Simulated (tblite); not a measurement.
**Run report: C$_{3}$H$_{3}$O, geometry relaxation**

The run: geometry relaxation of C$_{3}$H$_{3}$O, multiplicity 2, SMILES C=C[C]=O. Method and program: GFN2-xTB geometry optimisation, gas phase (tblite 0.8.0).

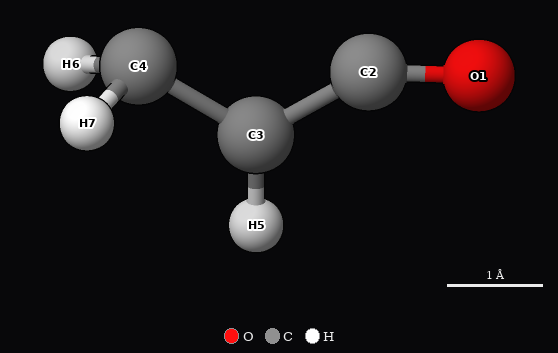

**Figure 1.** The input geometry (ball-and-stick view, seen at a tilt; atoms are numbered from 1 in the order of the input). Bond lengths as drawn: C–C 1.40 to 1.47 Å, C–H 1.07 to 1.12 Å and C–O 1.16 Å.

### Input file
```
{"job": {"kind": "relax", "xc": "GFN2-xTB", "basis": "xTB"}, "charge": 0, "multiplicity": 2}
O      2.297400     0.807800    -1.152500
C      1.380800     0.449200    -0.530400
C      0.927400    -0.435800     0.454800
C     -0.512600    -0.344400     0.754400
H      1.585900    -1.117900     0.945200
H     -0.987500    -1.353500     0.774300
H     -0.626900     0.000200     1.801600
```

The first line tells a small driver script what to run in tblite; the rest is the geometry in Å.

Launched with:
```bash
OMP_NUM_THREADS=1 python <driver script> task.json out
```

### Log
```
step      E/eV     max force
  0    -321.98330    6.405
  1    -322.47639    8.142
  2    -322.84187    4.124
  3    -323.02886    1.221
  4    -323.12858    1.139
  5    -323.15299    0.604
  6    -323.17242    0.411
  7    -323.18763    0.647
  8    -323.21769    0.916
  9    -323.24994    0.924
 10    -323.30288    0.994
 11    -323.37895    1.167
 12    -323.47813    1.417
 13    -323.55927    1.459
 14    -323.47508    3.505
 15    -323.63448    1.012
 16    -323.68583    0.778
 17    -323.72936    0.687
 18    -323.82046    0.889
 19    -323.86919    0.923
 20    -323.93065    0.785
 21    -323.96736    0.540
 22    -323.99710    0.568
 23    -324.01799    0.814
 24    -324.03858    0.884
 25    -324.05307    0.544
 26    -324.05577    0.491
 27    -324.06076    0.200
 28    -324.06187    0.131
 29    -324.06455    0.150
 30    -324.06663    0.166
 31    -324.06806    0.112
 32    -324.06873    0.088
 33    -324.06929    0.099
 34    -324.07010    0.121
 35    -324.07084    0.112
 36    -324.07146    0.083
 37    -324.07213    0.094
 38    -324.07278    0.098
 39    -324.07325    0.069
 40    -324.07360    0.066
 41    -324.07390    0.085
 42    -324.07419    0.084
 43    -324.07435    0.046
 44    -324.07440    0.011
 45    -324.07440    0.007
```

### Trajectory as extended XYZ (Å, eV, eV/Å), 30 of the 46 frames kept, from step=0 to step=45
```
7
Properties=species:S:1:pos:R:3:forces:R:3 step=0 energy=-321.98330
O     2.2974    0.8078   -1.1525   -0.3230   1.1330  -1.1320
C     1.3808    0.4492   -0.5304    1.0130  -4.4440   4.5000
C     0.9274   -0.4358    0.4548   -0.9810   4.2060  -4.1370
C    -0.5126   -0.3444    0.7544    0.5690  -2.2050   2.5410
H     1.5859   -1.1179    0.9452    0.2560  -0.1590  -0.3260
H    -0.9875   -1.3535    0.7743    0.0280   0.6200  -0.5620
H    -0.6269    0.0002    1.8016   -0.5630   0.8480  -0.8840
7
Properties=species:S:1:pos:R:3:forces:R:3 step=2 energy=-322.84187
O     2.2550    0.8247   -1.1585    2.3030   2.0620  -2.7300
C     1.4684    0.3800   -0.4772   -1.2290  -1.9880   2.5380
C     0.8828   -0.3700    0.3935    0.3040  -0.8830   0.5390
C    -0.4934   -0.4032    0.8225    0.3650  -0.3340   0.5880
H     1.5835   -1.1118    0.9288   -0.8170   0.8940  -0.9680
H    -0.9886   -1.3406    0.7567   -0.3910  -0.6390  -0.3750
H    -0.6433    0.0266    1.7817   -0.5350   0.8880   0.4090
7
Properties=species:S:1:pos:R:3:forces:R:3 step=3 energy=-323.02886
O     2.2641    0.8473   -1.1836   -0.2330   0.3470  -0.2590
C     1.4885    0.3625   -0.4617    0.5540  -0.6090   0.6000
C     0.8730   -0.3862    0.4072    1.1060   0.0570  -0.5130
C    -0.4847   -0.4165    0.8403   -0.1840  -0.3200   0.6200
H     1.5703   -1.0967    0.9121   -0.3800   0.2670  -0.5180
H    -0.9940   -1.3474    0.7486   -0.3410  -0.5050  -0.2450
H    -0.6527    0.0426    1.7846   -0.5220   0.7620   0.3160
7
Properties=species:S:1:pos:R:3:forces:R:3 step=5 energy=-323.15299
O     2.2485    0.8739   -1.2044   -0.2750  -0.1010   0.2360
C     1.5489    0.3330   -0.4392    0.2140   0.4330  -0.3630
C     0.8813   -0.3895    0.3981    0.1790   0.0110  -0.0490
C    -0.4745   -0.4472    0.8854    0.0370  -0.0910   0.2090
H     1.5528   -1.0838    0.8829    0.2280  -0.5170   0.0300
H    -1.0101   -1.3676    0.7314   -0.0460  -0.0580   0.0270
H    -0.6824    0.0868    1.7932   -0.3360   0.3220  -0.0900
7
Properties=species:S:1:pos:R:3:forces:R:3 step=6 energy=-323.17242
O     2.2435    0.8800   -1.2072    0.1280   0.1670  -0.1480
C     1.5614    0.3353   -0.4389   -0.3270   0.1290   0.1020
C     0.8873   -0.3888    0.3940    0.0870  -0.1630   0.2020
C    -0.4698   -0.4559    0.9005    0.1370  -0.0400   0.0930
H     1.5562   -1.0967    0.8778    0.1220  -0.3810  -0.0930
H    -1.0153   -1.3744    0.7284    0.0950   0.1300   0.1250
H    -0.6988    0.1062    1.7928   -0.2420   0.1580  -0.2810
7
Properties=species:S:1:pos:R:3:forces:R:3 step=8 energy=-323.21769
O     2.2315    0.9017   -1.2159    0.1240   0.2140  -0.1390
C     1.5691    0.3536   -0.4343   -0.6020  -0.3410   0.6010
C     0.9115   -0.4005    0.4014   -0.0080  -0.1780   0.3480
C    -0.4462   -0.4760    0.9390    0.2060   0.1280  -0.0500
H     1.5724   -1.1556    0.8556   -0.0870  -0.0210  -0.4020
H    -1.0188   -1.3800    0.7336    0.3280   0.3240   0.2890
H    -0.7552    0.1624    1.7680    0.0380  -0.1270  -0.6470
7
Properties=species:S:1:pos:R:3:forces:R:3 step=9 energy=-323.24994
O     2.2197    0.9163   -1.2174   -0.0970   0.1140   0.0900
C     1.5642    0.3670   -0.4267   -0.4150  -0.5130   0.6470
C     0.9296   -0.4121    0.4143   -0.0780  -0.1070   0.3150
C    -0.4255   -0.4855    0.9633    0.1560   0.2290  -0.0670
H     1.5848   -1.2021    0.8335   -0.1970   0.2010  -0.5450
H    -1.0138   -1.3769    0.7447    0.3990   0.2970   0.3370
H    -0.7945    0.1990    1.7358    0.2320  -0.2210  -0.7780
7
Properties=species:S:1:pos:R:3:forces:R:3 step=11 energy=-323.37895
O     2.1664    0.9522   -1.1961   -0.7550  -0.2450   0.8560
C     1.5327    0.3864   -0.3834    0.5960  -0.4010   0.0810
C     0.9704   -0.4496    0.4706   -0.1090   0.0700  -0.0350
C    -0.3611   -0.4919    1.0240   -0.1640   0.3150   0.0040
H     1.6112   -1.3254    0.7410   -0.4300   0.5740  -0.5640
H    -0.9714   -1.3494    0.8017    0.2570  -0.2950   0.3360
H    -0.8837    0.2834    1.5896    0.6060  -0.0180  -0.6770
7
Properties=species:S:1:pos:R:3:forces:R:3 step=12 energy=-323.47813
O     2.1239    0.9690   -1.1662   -0.8480  -0.3780   1.0710
C     1.5191    0.3763   -0.3456    1.0540   0.2120  -0.5390
C     0.9818   -0.4700    0.5066    0.0050  -0.0180  -0.2040
C    -0.3289   -0.4839    1.0531   -0.3650   0.1350   0.0400
H     1.6108   -1.3707    0.6716   -0.4350   0.4180  -0.3030
H    -0.9343   -1.3346    0.8463    0.0290  -0.7390   0.3640
H    -0.9079    0.3195    1.4816    0.5590   0.3710  -0.4290
7
Properties=species:S:1:pos:R:3:forces:R:3 step=14 energy=-323.47508
O     2.0245    0.9925   -1.0565    0.5190   0.8510  -0.5790
C     1.5151    0.3292   -0.2587    0.4710   0.8810  -0.3850
C     0.9849   -0.5135    0.5660   -0.7650   0.4060   0.0370
C    -0.3079   -0.4369    1.0933    1.2800  -3.2380  -0.4000
H     1.5576   -1.3906    0.5100    0.3390  -1.4910   0.4250
H    -0.8441   -1.3510    0.9765   -0.3110  -0.5270   0.6490
H    -0.8657    0.3760    1.2169   -1.5330   3.1180   0.2530
7
Properties=species:S:1:pos:R:3:forces:R:3 step=16 energy=-323.68583
O     2.0541    1.0128   -1.1022    0.0030   0.1910   0.2490
C     1.5397    0.3595   -0.2846    0.1810   0.2080  -0.0710
C     0.9894   -0.5043    0.5396   -0.3080   0.0260  -0.3550
C    -0.3082   -0.4808    1.1020   -0.0650   0.2190  -0.2710
H     1.5754   -1.4216    0.5548   -0.2250  -0.1290   0.1650
H    -0.8828   -1.3647    0.9507   -0.1020  -0.5320   0.5580
H    -0.9031    0.4047    1.2871    0.5160   0.0160  -0.2740
7
Properties=species:S:1:pos:R:3:forces:R:3 step=17 energy=-323.72936
O     2.0386    1.0230   -1.0807    0.2410   0.4290  -0.0570
C     1.5407    0.3561   -0.2696    0.0120   0.1650   0.0790
C     0.9850   -0.5116    0.5446   -0.1950  -0.0490  -0.4050
C    -0.3061   -0.4739    1.1036   -0.0490  -0.1730  -0.3030
H     1.5625   -1.4304    0.5296   -0.1890  -0.2350   0.2530
H    -0.8683   -1.3760    0.9858   -0.0900  -0.3170   0.6030
H    -0.8878    0.4184    1.2343    0.2710   0.1800  -0.1690
7
Properties=species:S:1:pos:R:3:forces:R:3 step=19 energy=-323.86919
O     2.0090    1.0931   -1.0124    0.5320   0.6660  -0.3530
C     1.5542    0.3704   -0.2283   -0.4220  -0.2110   0.3670
C     0.9576   -0.5421    0.5185    0.2290  -0.3250  -0.5660
C    -0.3161   -0.4762    1.0760    0.0080  -0.6000  -0.2540
H     1.5028   -1.4783    0.4804   -0.0570  -0.1500   0.2680
H    -0.8323   -1.4339    1.1546    0.0530   0.7540   0.4300
H    -0.8107    0.4727    1.0587   -0.3420  -0.1350   0.1080
7
Properties=species:S:1:pos:R:3:forces:R:3 step=20 energy=-323.93065
O     2.0260    1.1281   -1.0009    0.2750   0.3440  -0.0220
C     1.5544    0.3904   -0.2328   -0.2930  -0.3460   0.2100
C     0.9446   -0.5542    0.4751    0.1560  -0.3110  -0.3760
C    -0.3282   -0.4947    1.0367    0.3120  -0.3740  -0.2220
H     1.4845   -1.4952    0.5083    0.0440   0.0330   0.0200
H    -0.8350   -1.4394    1.2180    0.0890   0.7350   0.2620
H    -0.7818    0.4706    1.0431   -0.5830  -0.0820   0.1270
7
Properties=species:S:1:pos:R:3:forces:R:3 step=22 energy=-323.99710
O     2.0388    1.1703   -0.9696   -0.2300  -0.1770   0.4740
C     1.5355    0.4045   -0.2364    0.4180  -0.1660  -0.3470
C     0.9456   -0.5894    0.4262   -0.0680   0.0250  -0.1280
C    -0.3195   -0.5091    0.9896    0.0060   0.2410  -0.0240
H     1.4771   -1.5271    0.5237    0.1710   0.1090  -0.1770
H    -0.8240   -1.4021    1.3048    0.0170   0.2310   0.1670
H    -0.7891    0.4585    1.0091   -0.3140  -0.2630   0.0340
7
Properties=species:S:1:pos:R:3:forces:R:3 step=23 energy=-324.01799
O     2.0365    1.1843   -0.9473   -0.2860  -0.2430   0.4900
C     1.5309    0.3988   -0.2354    0.6230   0.0140  -0.5230
C     0.9478   -0.6050    0.4124   -0.1470   0.1010  -0.0320
C    -0.3120   -0.5075    0.9780   -0.2050   0.3200   0.0590
H     1.4790   -1.5391    0.5135    0.1840   0.0500  -0.1580
H    -0.8130   -1.3773    1.3432   -0.0260   0.0200   0.1650
H    -0.8048    0.4514    0.9832   -0.1440  -0.2620  -0.0010
7
Properties=species:S:1:pos:R:3:forces:R:3 step=25 energy=-324.05307
O     2.0315    1.2117   -0.8919   -0.0050  -0.0450   0.1420
C     1.5468    0.3700   -0.2410    0.3200   0.1860  -0.3980
C     0.9425   -0.6286    0.3830   -0.1670  -0.0010   0.1810
C    -0.3098   -0.4992    0.9655   -0.1160   0.2420  -0.0320
H     1.4887   -1.5549    0.4768    0.0210  -0.0180  -0.0460
H    -0.7887   -1.3239    1.4282   -0.0930  -0.3470   0.2030
H    -0.8464    0.4306    0.9268    0.0390  -0.0170  -0.0500
7
Properties=species:S:1:pos:R:3:forces:R:3 step=26 energy=-324.05577
O     2.0292    1.2344   -0.8605    0.0500  -0.0880   0.0830
C     1.5583    0.3617   -0.2417    0.0290   0.0740  -0.2250
C     0.9342   -0.6413    0.3673    0.0580   0.1360   0.0950
C    -0.3141   -0.4960    0.9554   -0.2760  -0.3340   0.2300
H     1.4837   -1.5677    0.4564   -0.0420  -0.0040  -0.0080
H    -0.7757   -1.3152    1.4896    0.1820   0.2330  -0.1920
H    -0.8510    0.4298    0.8809   -0.0020  -0.0180   0.0170
7
Properties=species:S:1:pos:R:3:forces:R:3 step=28 energy=-324.06187
O     2.0354    1.2222   -0.8778    0.1150   0.0160   0.0210
C     1.5580    0.3627   -0.2482   -0.0560   0.0060  -0.1180
C     0.9356   -0.6285    0.3793    0.0010   0.0380   0.0900
C    -0.3181   -0.4989    0.9645    0.0290  -0.0090  -0.0270
H     1.4850   -1.5563    0.4660   -0.0410   0.0060  -0.0170
H    -0.7835   -1.3259    1.4547    0.0090  -0.0860   0.0530
H    -0.8481    0.4303    0.9091   -0.0560   0.0290  -0.0010
7
Properties=species:S:1:pos:R:3:forces:R:3 step=29 energy=-324.06455
O     2.0467    1.2217   -0.8797    0.1100  -0.0130   0.0150
C     1.5574    0.3606   -0.2613   -0.1270  -0.0090  -0.0190
C     0.9354   -0.6200    0.3848    0.0230  -0.0220   0.0400
C    -0.3233   -0.5013    0.9646    0.1380   0.0130  -0.0580
H     1.4833   -1.5512    0.4695   -0.0570   0.0560  -0.0270
H    -0.7852   -1.3329    1.4500    0.0140  -0.0820   0.0570
H    -0.8499    0.4288    0.9195   -0.1000   0.0580  -0.0080
7
Properties=species:S:1:pos:R:3:forces:R:3 step=31 energy=-324.06806
O     2.0665    1.2239   -0.8694    0.0330  -0.1020   0.0340
C     1.5484    0.3549   -0.2847   -0.0450   0.0730   0.0270
C     0.9380   -0.6121    0.3928   -0.0260  -0.0140  -0.0560
C    -0.3262   -0.5027    0.9611    0.0440  -0.0030   0.0310
H     1.4797   -1.5473    0.4666   -0.0280   0.0460  -0.0100
H    -0.7787   -1.3354    1.4608    0.0640   0.0030  -0.0050
H    -0.8631    0.4243    0.9202   -0.0430  -0.0020  -0.0210
7
Properties=species:S:1:pos:R:3:forces:R:3 step=33 energy=-324.06929
O     2.0731    1.2233   -0.8598    0.0740   0.0130  -0.0520
C     1.5425    0.3544   -0.2890   -0.0200  -0.0090   0.0690
C     0.9367   -0.6128    0.3907   -0.0350   0.0210  -0.0630
C    -0.3250   -0.5021    0.9600   -0.0650  -0.0030   0.0740
H     1.4776   -1.5468    0.4618   -0.0010   0.0060  -0.0010
H    -0.7699   -1.3311    1.4727    0.0520   0.0000  -0.0120
H    -0.8706    0.4208    0.9112   -0.0040  -0.0290  -0.0160
7
Properties=species:S:1:pos:R:3:forces:R:3 step=34 energy=-324.07010
O     2.0800    1.2221   -0.8549    0.0770   0.0480  -0.0800
C     1.5395    0.3553   -0.2912    0.0030  -0.0290   0.0720
C     0.9332   -0.6123    0.3866   -0.0310   0.0230  -0.0360
C    -0.3256   -0.5024    0.9607   -0.0690   0.0140   0.0550
H     1.4753   -1.5448    0.4600    0.0110  -0.0090  -0.0090
H    -0.7630   -1.3299    1.4798    0.0210  -0.0260   0.0050
H    -0.8749    0.4177    0.9064   -0.0120  -0.0210  -0.0060
7
Properties=species:S:1:pos:R:3:forces:R:3 step=36 energy=-324.07146
O     2.0968    1.2175   -0.8535    0.0400   0.0210  -0.0700
C     1.5381    0.3586   -0.2943    0.0200  -0.0160   0.0620
C     0.9242   -0.6073    0.3790    0.0040   0.0130   0.0170
C    -0.3291   -0.5029    0.9662    0.0190   0.0360  -0.0350
H     1.4706   -1.5375    0.4591    0.0100  -0.0020  -0.0340
H    -0.7529   -1.3351    1.4848   -0.0350  -0.0580   0.0430
H    -0.8832    0.4123    0.9061   -0.0570   0.0070   0.0170
7
Properties=species:S:1:pos:R:3:forces:R:3 step=37 energy=-324.07213
O     2.1050    1.2133   -0.8581    0.0140  -0.0160  -0.0430
C     1.5400    0.3609   -0.2942    0.0160   0.0050   0.0500
C     0.9203   -0.6030    0.3772    0.0220   0.0110   0.0330
C    -0.3307   -0.5022    0.9706    0.0560   0.0260  -0.0710
H     1.4692   -1.5326    0.4592    0.0010   0.0070  -0.0420
H    -0.7510   -1.3411    1.4814   -0.0430  -0.0440   0.0490
H    -0.8883    0.4104    0.9115   -0.0660   0.0110   0.0230
7
Properties=species:S:1:pos:R:3:forces:R:3 step=39 energy=-324.07325
O     2.1171    1.2034   -0.8708   -0.0100  -0.0470  -0.0010
C     1.5455    0.3651   -0.2914    0.0060   0.0400   0.0200
C     0.9172   -0.5948    0.3781    0.0280   0.0170   0.0340
C    -0.3316   -0.4997    0.9774    0.0170  -0.0340  -0.0580
H     1.4688   -1.5238    0.4573   -0.0130   0.0080  -0.0340
H    -0.7518   -1.3518    1.4714   -0.0090   0.0270   0.0260
H    -0.9008    0.4074    0.9255   -0.0190  -0.0100   0.0130
7
Properties=species:S:1:pos:R:3:forces:R:3 step=40 energy=-324.07360
O     2.1200    1.2005   -0.8733    0.0020  -0.0240  -0.0090
C     1.5469    0.3663   -0.2901    0.0010   0.0300   0.0190
C     0.9177   -0.5928    0.3792    0.0160   0.0200   0.0240
C    -0.3315   -0.4993    0.9773   -0.0310  -0.0530  -0.0240
H     1.4689   -1.5220    0.4550   -0.0110   0.0010  -0.0240
H    -0.7518   -1.3526    1.4713    0.0110   0.0440   0.0100
H    -0.9058    0.4055    0.9283    0.0120  -0.0180   0.0030
7
Properties=species:S:1:pos:R:3:forces:R:3 step=42 energy=-324.07419
O     2.1271    1.1963   -0.8745    0.0210   0.0240  -0.0240
C     1.5479    0.3698   -0.2873   -0.0040  -0.0090   0.0180
C     0.9175   -0.5892    0.3803   -0.0070   0.0140   0.0030
C    -0.3336   -0.5013    0.9735   -0.0680  -0.0430   0.0240
H     1.4671   -1.5196    0.4486    0.0050  -0.0070  -0.0050
H    -0.7482   -1.3509    1.4791    0.0210   0.0310  -0.0090
H    -0.9133    0.4005    0.9279    0.0320  -0.0100  -0.0070
7
Properties=species:S:1:pos:R:3:forces:R:3 step=43 energy=-324.07435
O     2.1301    1.1951   -0.8748    0.0140   0.0210  -0.0150
C     1.5484    0.3716   -0.2857   -0.0040  -0.0140   0.0100
C     0.9165   -0.5876    0.3803   -0.0090   0.0040  -0.0020
C    -0.3356   -0.5031    0.9720   -0.0380  -0.0190   0.0170
H     1.4657   -1.5186    0.4461    0.0100  -0.0040   0.0000
H    -0.7461   -1.3505    1.4830    0.0100   0.0110  -0.0060
H    -0.9145    0.3986    0.9267    0.0160   0.0010  -0.0040
7
Properties=species:S:1:pos:R:3:forces:R:3 step=45 energy=-324.07440
O     2.1304    1.1954   -0.8749    0.0020   0.0000   0.0000
C     1.5487    0.3720   -0.2850   -0.0030  -0.0030   0.0020
C     0.9157   -0.5875    0.3799   -0.0020  -0.0020  -0.0010
C    -0.3367   -0.5040    0.9716   -0.0010  -0.0010  -0.0020
H     1.4654   -1.5185    0.4459    0.0070   0.0020  -0.0010
H    -0.7457   -1.3506    1.4839   -0.0010  -0.0020   0.0020
H    -0.9133    0.3988    0.9261   -0.0010   0.0060   0.0010
```

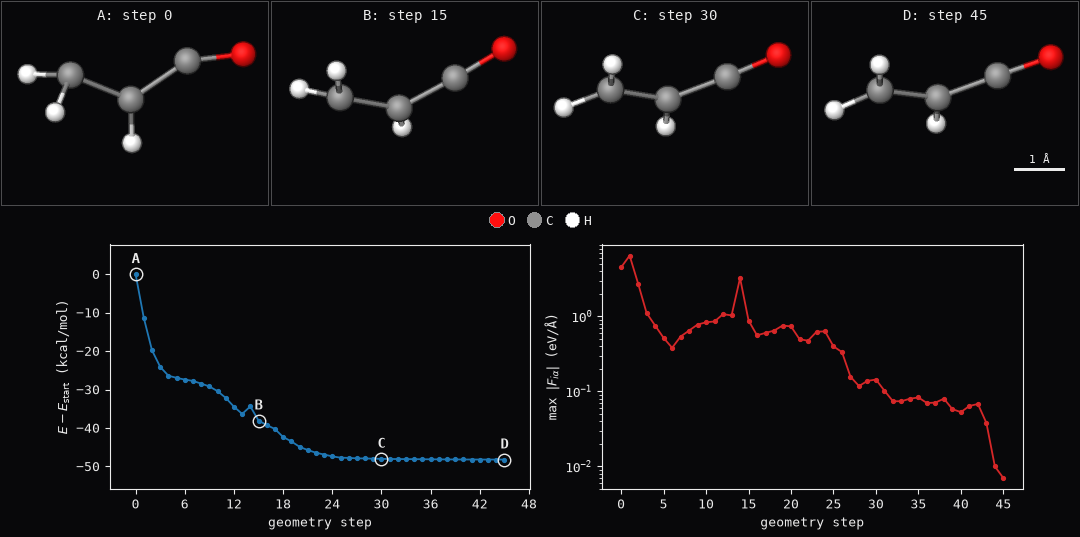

**Figure 2.** Frames of the relaxation (ball-and-stick view, seen at a tilt) above the curves, on which the letters mark them (steps are counted from 0).

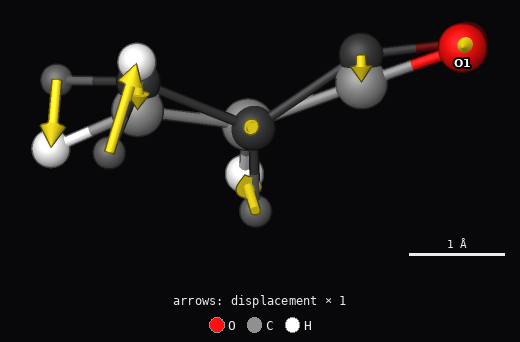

**Figure 3.** Start (faint) and end (solid) with the displacements as yellow arrows, at true length (ball-and-stick view, seen at a tilt). The two geometries are laid on each other by the best rigid fit. The largest move after the best rigid fit is that of H7, 1.01 Å. Largest moves by element: H 1.01 Å, O 0.47 Å, C 0.32 Å. Distances before and after: C3–C4 1.474 → 1.388 Å, C2–C3 1.400 → 1.328 Å, C4–H6 1.115 → 1.071 Å, C4–H7 1.108 → 1.072 Å. Among the angles that change: O1–C2–C3 145.7° → 178.4°, H6–C4–H7 102.7° → 118.7°, C3–C4–H7 108.2° → 121.2°. The energy falls by 48.2 kcal/mol in 45 geometry steps. Largest force component: 4.5 eV/Å at the start, 0.007 eV/Å at the end. (Atoms are counted from 1 in the order of the input.)

### Key numbers

| quantity | value |
| --- | --- |
| outcome | converged |
| total energy | −324.0744 eV |
| hardware | 1 CPU thread, shared host |
| peak memory | 0.62 GiB |

Timing: the GFN2-xTB geometry optimisation behind this (7 atoms in its input) took 0.18 s (wall time) on one thread of Arm Neoverse N1. The machine was shared with other jobs.
